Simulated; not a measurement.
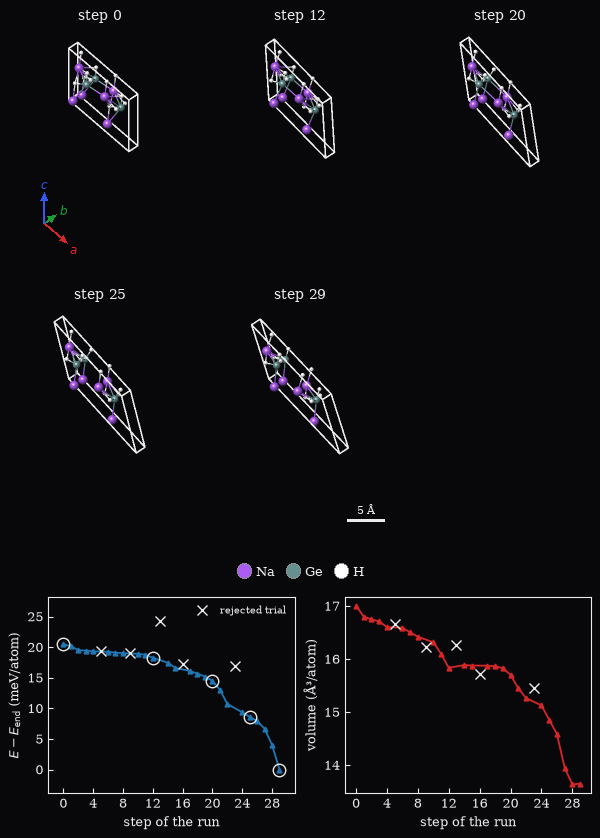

Frames of a relaxation of crystalline Na2GeH4 (built on the Zr2FeS4-8 type type), marked on the history of the run. Style: ball-and-stick. Shown: the conventional cell (2 times the calculation's cell), slightly off an axis. Lengths and directions refer to the drawn axes.

Method: DFT, r2SCAN+rVV10, plane waves, PAW.

The input:
```yaml
crystal:
  lattice:
    - [5.3279093534, -1.9233285049, -1.0318629279]
    - [5.3279093534, 1.9233285049, -1.0318629279]
    - [-3.2073969542, 0.0, 6.4291497088]
  atoms:
    - { symbol: Na, position: [0.5994475109, 0.5994475109, 0.6581311174] }
    - { symbol: Na, position: [1.0691367557, 1.0691367557, 1.045337503] }
    - { symbol: Ge, position: [0.295744467, 0.295744467, 0.5877451938] }
    - { symbol: H, position: [0.6330271846, 0.6330271846, 0.9878792825] }
    - { symbol: H, position: [0.1037467828, 0.1037467828, 0.4215718604] }
    - { symbol: H, position: [0.3071611379, 0.3071611379, -0.1775572328] }
    - { symbol: H, position: [0.7877102911, 0.7877102911, 0.6052422757] }
kpoints:
  mp_grid: { grid: [6, 6, 4] }
hamiltonian:
  xc: r2scan
  dispersion: rvv10
scf:
  occupations: { method: fermi_dirac, width: 0.03 }
relax:
  f_tol: 0.01
  cell: {}
  max_steps: 120
```

Command:
```bash
dft run input.yaml --threads 4 --pin off --max-ram 4608MiB --backend cpu --events-out ev --progress --plain --runs-dir out
```

> What happens along the run?

The run was cut off at its time limit before the relaxation converged, so the last structure is only a point on the way. The largest move relative to the cell is that of H4, 0.92 Å along [1 0 1]. Largest moves by element: H 0.92 Å, Na 0.76 Å, Ge 0.65 Å. The volume changes by −19.7 %, with a 10.854 → 14.052 Å (+29.5 %), b 3.847 → 3.769 Å (−2.0 %), c 7.185 → 7.756 Å (+7.9 %), β 127.5° → 152.3°. Among the contacts that change: Na1–H6 4.789 → 2.436 Å, Na1–Ge3 3.015 → 4.568 Å, Na2–H5 2.493 → 3.487 Å, Na1–H6 (another image) 2.634 → 3.105 Å. Bonds break, among them: Na1–Ge3 (3.02 → 4.57 Å). Bond angles that change, for instance: Ge3–Na2–Ge3 141.2° → 84.7°, Ge3–Na2–H4 120.8° → 166.8°, Ge3–Na2–H4 60.2° → 90.6°. The space group stays Cm (No. 8). After 24 accepted moves (29 points after the start) the energy has fallen by 20.5 meV per atom. The largest force component goes from 0.17 to 0.41 eV/Å. The pressure goes from −0.38 to −0.41 GPa. The line search rejected the trial steps at points 5, 9, 13, 16, 23 of the run. The run took 7.6 min on 4 threads of Arm Neoverse V1, on a shared host, peak memory 1 GiB. From step 0 to 12: H4 moves most (0.40 Å), volume −6.9 %, energy −2.2 meV per atom. From step 12 to 20: H6 moves most (0.44 Å), volume −0.8 %, energy −3.8 meV per atom. From step 20 to 25: H6 moves most (0.23 Å), volume −5.4 %, energy −5.9 meV per atom. From step 25 to 29: H6 moves most (0.57 Å), volume −8.1 %, energy −8.6 meV per atom.

```tsv
step	E − E(0), meV/atom	largest force component, eV/Å	pressure, GPa	volume, Å³/atom	note
0	0.00	0.1697	-0.38	17.005	
1	-0.33	0.1083	-0.18	16.797	
2	-0.98	0.0194	-0.01	16.747	
3	-1.06	0.0111	0.00	16.708	
4	-1.18	0.0149	0.02	16.601	
5	-1.16	0.0359	-0.03	16.655	rejected
6	-1.25	0.0092	0.00	16.591	
7	-1.39	0.0185	-0.01	16.501	
8	-1.48	0.0121	-0.02	16.420	
9	-1.43	0.0586	0.00	16.234	rejected
10	-1.58	0.0204	-0.04	16.316	
11	-1.73	0.0520	0.11	16.100	
12	-2.22	0.1850	0.07	15.833	
13	3.85	0.5607	-0.64	16.263	rejected
14	-3.03	0.0807	-0.04	15.885	
15	-3.86	0.0228	0.06	15.876	
16	-3.20	0.3005	-0.16	15.714	rejected
17	-4.40	0.0187	0.03	15.873	
18	-4.81	0.0472	-0.04	15.864	
19	-5.30	0.1000	-0.08	15.826	
20	-5.99	0.1652	0.01	15.702	
21	-7.44	0.2029	-0.02	15.448	
22	-9.77	0.1944	0.19	15.263	
23	-3.63	0.3333	-0.25	15.447	rejected
24	-11.14	0.0569	-0.01	15.123	
25	-11.86	0.0585	-0.06	14.855	
26	-12.57	0.3012	-0.36	14.588	
27	-13.82	0.5436	-0.52	13.953	
28	-16.46	0.3308	-0.18	13.634	
29	-20.48	0.4143	-0.41	13.648
```
